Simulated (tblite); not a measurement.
# Run report: C$_{3}$H$_{7}$BF$_{2}$Si, geometry relaxation

System: C$_{3}$H$_{7}$BF$_{2}$Si, SMILES C=C([SiH3])CB(F)F.
Method: GFN2-xTB geometry optimisation, gas phase (tblite 0.8.0).

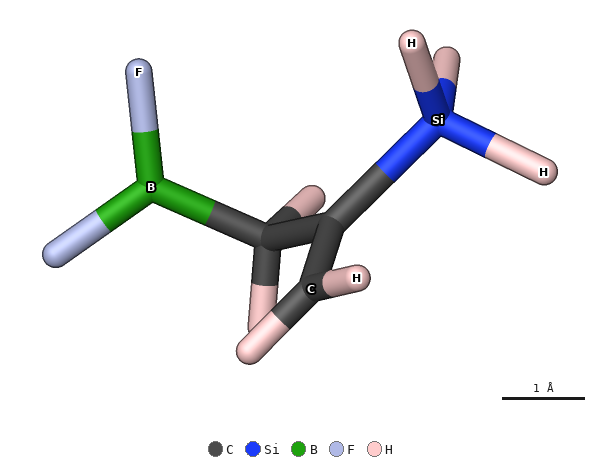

*The starting structure (stick view, seen at a tilt).*

Bond lengths as drawn: B–C 1.58 Å, B–F 1.44 to 1.45 Å, C–C 1.34 to 1.51 Å, C–H 1.08 to 1.13 Å, C–Si 1.84 Å and H–Si 1.47 to 1.48 Å.

Input:
```
{"job": {"xc": "GFN2-xTB", "basis": "xTB", "kind": "relax"}, "charge": 0, "multiplicity": 1}
C     -0.349900    -1.101400    -1.260100
C     -0.340900    -0.353200    -0.152700
Si    -1.809600     0.661400     0.303700
C      0.872500    -0.344800     0.747500
B      2.030700     0.550000     0.148100
F      3.303700    -0.036200    -0.195600
F      1.810200     1.965400    -0.084000
H     -1.223000    -1.101700    -1.903800
H      0.501600    -1.710000    -1.537300
H     -1.576000     1.394600     1.556800
H     -2.086800     1.626500    -0.780000
H     -2.988700    -0.217500     0.470700
H      0.607300     0.056800     1.765200
H      1.248200    -1.390400     0.899200
```

The first line tells a small driver script what to run in tblite; the rest is the geometry in Å.

Run on 1 CPU thread, shared host.

Launch command:
```bash
OMP_NUM_THREADS=1 python <driver script> task.json out
```

Log:
```
step      E/eV     max force
  0    -611.05297    3.634
  1    -611.46385    2.399
  2    -611.57149    3.084
  3    -611.67085    0.713
  4    -611.69211    0.413
  5    -611.70759    0.286
  6    -611.70966    0.157
  7    -611.71176    0.092
  8    -611.71234    0.091
  9    -611.71321    0.072
 10    -611.71370    0.065
 11    -611.71418    0.057
 12    -611.71465    0.063
 13    -611.71515    0.078
 14    -611.71566    0.065
 15    -611.71624    0.069
 16    -611.71690    0.063
 17    -611.71761    0.077
 18    -611.71831    0.094
 19    -611.71897    0.083
 20    -611.71956    0.065
 21    -611.72011    0.059
 22    -611.72067    0.073
 23    -611.72129    0.083
 24    -611.72196    0.074
 25    -611.72260    0.075
 26    -611.72310    0.065
 27    -611.72352    0.058
 28    -611.72396    0.070
 29    -611.72443    0.059
 30    -611.72494    0.073
 31    -611.72553    0.076
 32    -611.72633    0.094
 33    -611.72742    0.110
 34    -611.72860    0.104
 35    -611.72952    0.104
 36    -611.73018    0.096
 37    -611.73089    0.085
 38    -611.73174    0.096
 39    -611.73251    0.073
 40    -611.73307    0.054
 41    -611.73351    0.060
 42    -611.73410    0.074
 43    -611.73493    0.107
 44    -611.73577    0.098
 45    -611.73654    0.071
 46    -611.73713    0.062
 47    -611.73796    0.085
 48    -611.73927    0.106
 49    -611.74082    0.111
 50    -611.74205    0.078
 51    -611.74293    0.083
 52    -611.74381    0.102
 53    -611.74510    0.110
 54    -611.74599    0.174
 55    -611.74720    0.104
 56    -611.74796    0.071
 57    -611.74926    0.080
 58    -611.75013    0.087
 59    -611.75176    0.101
 60    -611.75270    0.075
 61    -611.75320    0.089
 62    -611.75359    0.070
 63    -611.75397    0.051
 64    -611.75457    0.041
 65    -611.75472    0.038
 66    -611.75495    0.036
 67    -611.75523    0.030
 68    -611.75551    0.030
 69    -611.75575    0.040
 70    -611.75592    0.033
 71    -611.75607    0.030
 72    -611.75621    0.027
 73    -611.75635    0.037
 74    -611.75647    0.039
 75    -611.75657    0.023
 76    -611.75664    0.020
 77    -611.75672    0.029
 78    -611.75681    0.037
 79    -611.75687    0.026
 80    -611.75690    0.012
 81    -611.75693    0.011
 82    -611.75695    0.015
 83    -611.75697    0.016
 84    -611.75698    0.008
 85    -611.75700    0.007
 86    -611.75701    0.012
 87    -611.75703    0.016
 88    -611.75705    0.014
 89    -611.75708    0.013
 90    -611.75712    0.016
 91    -611.75718    0.021
 92    -611.75725    0.028
 93    -611.75736    0.035
 94    -611.75750    0.039
 95    -611.75764    0.039
 96    -611.75776    0.031
 97    -611.75789    0.029
 98    -611.75807    0.043
 99    -611.75838    0.057
100    -611.75884    0.059
101    -611.75943    0.064
102    -611.76016    0.069
103    -611.76114    0.097
104    -611.76210    0.125
105    -611.75960    0.272
106    -611.76464    0.132
107    -611.76539    0.052
108    -611.76635    0.071
109    -611.76682    0.078
110    -611.76721    0.130
111    -611.76759    0.065
112    -611.76820    0.047
113    -611.76924    0.127
114    -611.76993    0.053
115    -611.77022    0.037
116    -611.77077    0.039
117    -611.77091    0.036
118    -611.77106    0.027
119    -611.77114    0.022
120    -611.77124    0.018
121    -611.77131    0.017
122    -611.77136    0.023
123    -611.77140    0.018
124    -611.77142    0.012
125    -611.77144    0.009
126    -611.77146    0.010
127    -611.77147    0.012
128    -611.77150    0.011
129    -611.77152    0.011
130    -611.77154    0.011
131    -611.77157    0.012
132    -611.77160    0.013
133    -611.77162    0.010
134    -611.77164    0.011
135    -611.77165    0.011
136    -611.77166    0.012
137    -611.77168    0.011
138    -611.77169    0.015
139    -611.77171    0.018
140    -611.77174    0.016
141    -611.77177    0.013
142    -611.77181    0.015
143    -611.77186    0.021
144    -611.77192    0.029
145    -611.77197    0.017
146    -611.77205    0.023
147    -611.77212    0.023
148    -611.77222    0.020
149    -611.77230    0.019
150    -611.77243    0.036
151    -611.77262    0.034
152    -611.77285    0.053
153    -611.77341    0.062
154    -611.77365    0.139
155    -611.77428    0.064
156    -611.77508    0.059
157    -611.77011    0.420
158    -611.77560    0.138
159    -611.77548    0.100
160    -611.77629    0.029
161    -611.77666    0.033
162    -611.77686    0.104
163    -611.77709    0.058
164    -611.77748    0.035
165    -611.77801    0.066
166    -611.77842    0.074
167    -611.77864    0.040
168    -611.77880    0.075
169    -611.77900    0.033
170    -611.77909    0.020
171    -611.77919    0.035
172    -611.77926    0.037
173    -611.77934    0.024
174    -611.77940    0.018
175    -611.77945    0.014
176    -611.77948    0.013
177    -611.77950    0.013
178    -611.77952    0.016
179    -611.77954    0.014
180    -611.77955    0.012
181    -611.77957    0.009
182    -611.77958    0.009
183    -611.77959    0.010
184    -611.77960    0.007
185    -611.77961    0.007
186    -611.77961    0.006
187    -611.77962    0.008
188    -611.77963    0.006
189    -611.77963    0.005
190    -611.77963    0.006
191    -611.77964    0.007
192    -611.77964    0.005
193    -611.77964    0.003
194    -611.77965    0.003
195    -611.77965    0.005
196    -611.77965    0.005
197    -611.77965    0.003
198    -611.77965    0.004
199    -611.77966    0.004
200    -611.77966    0.005
201    -611.77966    0.004
202    -611.77966    0.004
203    -611.77966    0.004
204    -611.77967    0.004
205    -611.77967    0.004
206    -611.77967    0.004
207    -611.77967    0.004
208    -611.77968    0.005
209    -611.77968    0.005
210    -611.77968    0.006
211    -611.77969    0.006
212    -611.77969    0.004
213    -611.77969    0.003
```

Trajectory as extended XYZ (Å, eV, eV/Å), 12 frames, from step=0 to step=213:
```
14
Properties=species:S:1:pos:R:3:forces:R:3 step=0 energy=-611.05297
C    -0.3499   -1.1014   -1.2601   -0.0050   0.2860   0.3630
C    -0.3409   -0.3532   -0.1527    0.6920  -0.8040  -0.5660
Si   -1.8096    0.6614    0.3037   -1.1380   0.8660   0.1650
C     0.8725   -0.3448    0.7475    0.6350  -0.2980   0.8750
B     2.0307    0.5500    0.1481    1.5830   1.3770  -0.9710
F     3.3037   -0.0362   -0.1956   -2.9380   1.8670   0.6700
F     1.8102    1.9654   -0.0840    0.9640  -3.4810   0.4000
H    -1.2230   -1.1017   -1.9038    0.3150  -0.1250   0.0920
H     0.5016   -1.7100   -1.5373   -0.1850   0.0350  -0.1010
H    -1.5760    1.3946    1.5568    0.0230  -0.0960  -0.0750
H    -2.0868    1.6265   -0.7800    0.0240  -0.1440   0.1610
H    -2.9887   -0.2175    0.4707    0.2090   0.1060  -0.0190
H     0.6073    0.0568    1.7652    0.1060  -0.3590  -0.8690
H     1.2482   -1.3904    0.8992   -0.2860   0.7710  -0.1230
14
Properties=species:S:1:pos:R:3:forces:R:3 step=19 energy=-611.71897
C    -0.3179   -1.1101   -1.2493    0.0000   0.0100   0.0050
C    -0.3211   -0.3614   -0.1532   -0.0120  -0.0560   0.0600
Si   -1.8183    0.7107    0.2979    0.0400  -0.0210  -0.0050
C     0.8846   -0.3704    0.7734   -0.0250  -0.0020  -0.0090
B     2.0035    0.5507    0.1511   -0.0100   0.0130  -0.0150
F     3.1845    0.1007   -0.2281   -0.0130   0.0130  -0.0050
F     1.8269    1.8345   -0.0920   -0.0130   0.0110   0.0140
H    -1.1662   -1.1341   -1.9134    0.0310   0.0100  -0.0100
H     0.5220   -1.7311   -1.5278   -0.0310   0.0030   0.0140
H    -1.5536    1.4090    1.5556    0.0400   0.0170   0.0290
H    -2.1119    1.6707   -0.7628    0.0330   0.0240  -0.0500
H    -2.9725   -0.1731    0.4764   -0.0210  -0.0360   0.0030
H     0.5821   -0.0066    1.7567    0.0100  -0.0110  -0.0160
H     1.2572   -1.3900    0.8934   -0.0300   0.0250  -0.0170
14
Properties=species:S:1:pos:R:3:forces:R:3 step=38 energy=-611.73174
C    -0.2982   -1.1536   -1.2391   -0.0240  -0.0090   0.0110
C    -0.3153   -0.4144   -0.1362    0.0090  -0.0510  -0.0450
Si   -1.7516    0.7466    0.2860    0.0750  -0.0420  -0.0430
C     0.8764   -0.4282    0.8056   -0.0460  -0.0250  -0.0110
B     1.8955    0.5868    0.1649    0.0130   0.0250   0.0000
F     3.0549    0.2316   -0.3547   -0.0180   0.0100   0.0070
F     1.6134    1.8659    0.0018    0.0190   0.0070   0.0320
H    -1.1202   -1.1407   -1.9364    0.0100  -0.0240   0.0330
H     0.5270   -1.8062   -1.4924   -0.0440   0.0500   0.0210
H    -1.4270    1.4474    1.5281   -0.0020   0.0420   0.0170
H    -1.9481    1.6834   -0.8169   -0.0310   0.0350  -0.0150
H    -2.9532   -0.0648    0.4938   -0.0250  -0.0160  -0.0180
H     0.5475   -0.1231    1.7980    0.0500  -0.0030   0.0240
H     1.2981   -1.4311    0.8753    0.0120   0.0000  -0.0130
14
Properties=species:S:1:pos:R:3:forces:R:3 step=58 energy=-611.75013
C    -0.3551   -1.2544   -1.1869    0.0040   0.0070  -0.0060
C    -0.3025   -0.4620   -0.1232   -0.0140  -0.0320  -0.0800
Si   -1.6771    0.7925    0.2296    0.0330  -0.0400  -0.0170
C     0.9136   -0.4836    0.7852   -0.0630  -0.0050  -0.0270
B     1.8296    0.6704    0.2319    0.0590   0.0420  -0.0090
F     2.9129    0.4579   -0.4916   -0.0470   0.0070   0.0330
F     1.5234    1.9490    0.3586    0.0140  -0.0390   0.0110
H    -1.2096   -1.2449   -1.8452    0.0610  -0.0250   0.0090
H     0.4422   -1.9390   -1.4442   -0.0750   0.0040   0.0230
H    -1.3464    1.5505    1.4331   -0.0110  -0.0010   0.0510
H    -1.8013    1.6863   -0.9202   -0.0130   0.0360  -0.0290
H    -2.9246    0.0445    0.4116   -0.0020   0.0110   0.0260
H     0.5936   -0.3098    1.8124    0.0290   0.0040  -0.0070
H     1.4005   -1.4578    0.7267    0.0240   0.0320   0.0230
14
Properties=species:S:1:pos:R:3:forces:R:3 step=77 energy=-611.75672
C    -0.3929   -1.3246   -1.1713   -0.0110   0.0040   0.0140
C    -0.3019   -0.4775   -0.1546    0.0030   0.0030   0.0050
Si   -1.6466    0.8105    0.1957    0.0030   0.0100   0.0010
C     0.9221   -0.4837    0.7423    0.0040   0.0000   0.0040
B     1.8201    0.7211    0.2673   -0.0140   0.0240   0.0070
F     2.8643    0.5815   -0.5241    0.0110  -0.0110  -0.0040
F     1.5448    1.9788    0.5578   -0.0020  -0.0160  -0.0020
H    -1.2514   -1.3254   -1.8220    0.0000  -0.0150  -0.0010
H     0.3720   -2.0542   -1.3937   -0.0010   0.0110  -0.0040
H    -1.3121    1.5557    1.4091    0.0040  -0.0150   0.0030
H    -1.7558    1.7172   -0.9483    0.0020   0.0020  -0.0060
H    -2.9124    0.0968    0.3908    0.0040  -0.0010  -0.0060
H     0.6038   -0.3603    1.7779   -0.0060   0.0050  -0.0020
H     1.4455   -1.4362    0.6508    0.0030  -0.0020  -0.0100
14
Properties=species:S:1:pos:R:3:forces:R:3 step=96 energy=-611.75776
C    -0.4080   -1.3491   -1.1572   -0.0050   0.0010   0.0060
C    -0.3083   -0.4870   -0.1543   -0.0060  -0.0020   0.0050
Si   -1.6413    0.8129    0.1946    0.0100   0.0140  -0.0010
C     0.9257   -0.4783    0.7283    0.0020   0.0030  -0.0030
B     1.8109    0.7409    0.2679   -0.0050   0.0080  -0.0210
F     2.8704    0.6043   -0.5039    0.0260   0.0140  -0.0080
F     1.5208    1.9974    0.5469   -0.0090  -0.0190   0.0060
H    -1.2756   -1.3715   -1.7949   -0.0090   0.0090  -0.0030
H     0.3621   -2.0720   -1.3825    0.0020  -0.0090   0.0050
H    -1.3133    1.5112    1.4376   -0.0140  -0.0070   0.0060
H    -1.6914    1.7544   -0.9258   -0.0080   0.0030   0.0020
H    -2.9311    0.1305    0.3368    0.0180  -0.0050  -0.0130
H     0.6116   -0.3749    1.7675    0.0080  -0.0040   0.0010
H     1.4668   -1.4192    0.6170   -0.0120  -0.0060   0.0180
14
Properties=species:S:1:pos:R:3:forces:R:3 step=116 energy=-611.77077
C    -0.4996   -1.4444   -1.0638   -0.0030   0.0090  -0.0050
C    -0.3196   -0.5093   -0.1411   -0.0070  -0.0010   0.0080
Si   -1.6168    0.8244    0.2072   -0.0190   0.0110   0.0150
C     0.9750   -0.4508    0.6423    0.0140   0.0200  -0.0120
B     1.8202    0.8011    0.1931    0.0040   0.0390   0.0000
F     3.0252    0.7248   -0.3357   -0.0100  -0.0180  -0.0040
F     1.3699    2.0372    0.2951    0.0100   0.0010  -0.0040
H    -1.4153   -1.5036   -1.6270   -0.0010  -0.0110  -0.0190
H     0.2487   -2.1889   -1.2946   -0.0090  -0.0070   0.0100
H    -1.5453    1.1908    1.6253    0.0070  -0.0040  -0.0190
H    -1.3721    1.9914   -0.6419   -0.0080  -0.0170   0.0200
H    -2.9366    0.2587   -0.0888    0.0280   0.0040  -0.0080
H     0.7278   -0.3561    1.7028   -0.0070  -0.0240  -0.0010
H     1.5378   -1.3758    0.5050    0.0010  -0.0040   0.0180
14
Properties=species:S:1:pos:R:3:forces:R:3 step=135 energy=-611.77165
C    -0.4992   -1.4387   -1.0636    0.0000  -0.0030   0.0060
C    -0.3218   -0.5018   -0.1419   -0.0030   0.0010   0.0000
Si   -1.6290    0.8183    0.2186   -0.0010  -0.0020   0.0090
C     0.9726   -0.4359    0.6416   -0.0030   0.0030  -0.0040
B     1.8337    0.7992    0.1736    0.0020   0.0090  -0.0020
F     3.0554    0.6918   -0.3098   -0.0010  -0.0040  -0.0050
F     1.3914    2.0414    0.2085   -0.0010  -0.0100   0.0050
H    -1.4127   -1.5033   -1.6306    0.0050   0.0020   0.0030
H     0.2494   -2.1846   -1.2882    0.0050   0.0020  -0.0020
H    -1.5858    1.1313    1.6504   -0.0020  -0.0010  -0.0040
H    -1.3759    2.0204   -0.5742    0.0020  -0.0020   0.0010
H    -2.9349    0.2544   -0.1304    0.0010   0.0040  -0.0040
H     0.7242   -0.3271    1.7007   -0.0020   0.0000  -0.0050
H     1.5319   -1.3661    0.5232   -0.0030   0.0010   0.0020
14
Properties=species:S:1:pos:R:3:forces:R:3 step=154 energy=-611.77365
C    -0.4659   -1.4330   -1.0326    0.0050   0.0190  -0.0300
C    -0.3280   -0.4874   -0.1129   -0.0170  -0.0120  -0.0230
Si   -1.6733    0.7890    0.2556   -0.0200   0.0540   0.0460
C     0.9646   -0.3786    0.6699   -0.0010   0.0170   0.0220
B     1.8553    0.7729    0.0661    0.1320   0.0010  -0.0450
F     3.0266    0.5530   -0.5043   -0.0830   0.0170   0.0190
F     1.5033    2.0439    0.0597   -0.0160  -0.0370   0.0060
H    -1.3693   -1.5348   -1.6089   -0.0220   0.0080   0.0050
H     0.3166   -2.1432   -1.2550    0.0050  -0.0280   0.0100
H    -1.8724    0.8302    1.7133    0.0150  -0.0090  -0.0710
H    -1.2673    2.1122   -0.2252   -0.0300  -0.0640   0.0160
H    -2.9092    0.3588   -0.4055    0.0510   0.0110   0.0110
H     0.7229   -0.1512    1.7091   -0.0270   0.0060   0.0480
H     1.4954   -1.3323    0.6484    0.0060   0.0170  -0.0140
14
Properties=species:S:1:pos:R:3:forces:R:3 step=174 energy=-611.77940
C    -0.4210   -1.4276   -1.0155    0.0050   0.0080  -0.0050
C    -0.3103   -0.4818   -0.0917   -0.0020  -0.0080   0.0060
Si   -1.6747    0.7793    0.2559   -0.0030  -0.0170   0.0000
C     0.9614   -0.3509    0.7280    0.0010   0.0040  -0.0070
B     1.8371    0.7531    0.0228    0.0070   0.0040   0.0010
F     2.8088    0.4711   -0.8226   -0.0100   0.0110   0.0030
F     1.6207    2.0469    0.1656    0.0070  -0.0160  -0.0050
H    -1.3147   -1.5301   -1.6081    0.0060  -0.0040   0.0050
H     0.3658   -2.1392   -1.2200   -0.0010   0.0090   0.0110
H    -2.0186    0.6773    1.6789   -0.0050   0.0020  -0.0020
H    -1.2105    2.1318   -0.0431    0.0080   0.0140  -0.0030
H    -2.8289    0.4403   -0.5778    0.0030   0.0000   0.0080
H     0.7017   -0.0619    1.7469   -0.0080  -0.0050  -0.0080
H     1.4826   -1.3088    0.7584   -0.0070  -0.0020  -0.0030
14
Properties=species:S:1:pos:R:3:forces:R:3 step=193 energy=-611.77964
C    -0.4199   -1.4338   -1.0119    0.0000   0.0000  -0.0010
C    -0.3112   -0.4849   -0.0914    0.0020   0.0010   0.0010
Si   -1.6720    0.7809    0.2509    0.0000  -0.0020   0.0010
C     0.9609   -0.3525    0.7270    0.0030   0.0010   0.0000
B     1.8325    0.7579    0.0267    0.0010   0.0010  -0.0020
F     2.7707    0.4863   -0.8587   -0.0020  -0.0010   0.0000
F     1.6432    2.0502    0.2132   -0.0010  -0.0020   0.0010
H    -1.3124   -1.5421   -1.6046   -0.0010   0.0010  -0.0010
H     0.3692   -2.1442   -1.2102    0.0000  -0.0010   0.0000
H    -2.0243    0.6836    1.6719   -0.0010   0.0010   0.0020
H    -1.1960    2.1304   -0.0481    0.0000   0.0030  -0.0010
H    -2.8254    0.4475   -0.5853    0.0000  -0.0010  -0.0010
H     0.7007   -0.0701    1.7474   -0.0020  -0.0020   0.0000
H     1.4834   -1.3098    0.7508    0.0010   0.0010   0.0010
14
Properties=species:S:1:pos:R:3:forces:R:3 step=213 energy=-611.77969
C    -0.4224   -1.4343   -1.0147    0.0000  -0.0010   0.0020
C    -0.3106   -0.4869   -0.0929    0.0000   0.0000  -0.0010
Si   -1.6676    0.7838    0.2464    0.0000   0.0020   0.0010
C     0.9614   -0.3596    0.7262    0.0010   0.0000  -0.0010
B     1.8295    0.7609    0.0378    0.0030   0.0000   0.0000
F     2.7655    0.5018   -0.8537   -0.0020   0.0000   0.0020
F     1.6392    2.0503    0.2414   -0.0010  -0.0010   0.0010
H    -1.3153   -1.5389   -1.6076    0.0010   0.0010   0.0000
H     0.3641   -2.1474   -1.2136    0.0010  -0.0010  -0.0010
H    -1.9990    0.7160    1.6741    0.0000   0.0000   0.0000
H    -1.2004    2.1281   -0.0889    0.0000  -0.0010   0.0000
H    -2.8322    0.4308   -0.5658   -0.0020   0.0000  -0.0010
H     0.7003   -0.0896    1.7498    0.0000   0.0010  -0.0020
H     1.4868   -1.3155    0.7395    0.0000   0.0000   0.0010
```

Results in brief:

- outcome: converged
- total energy: −611.7797 eV
- wall time: 0.92 s
- peak memory: 0.18 GiB

Hardware used: one thread of Intel Xeon 6975P-C. The machine was shared with other jobs.
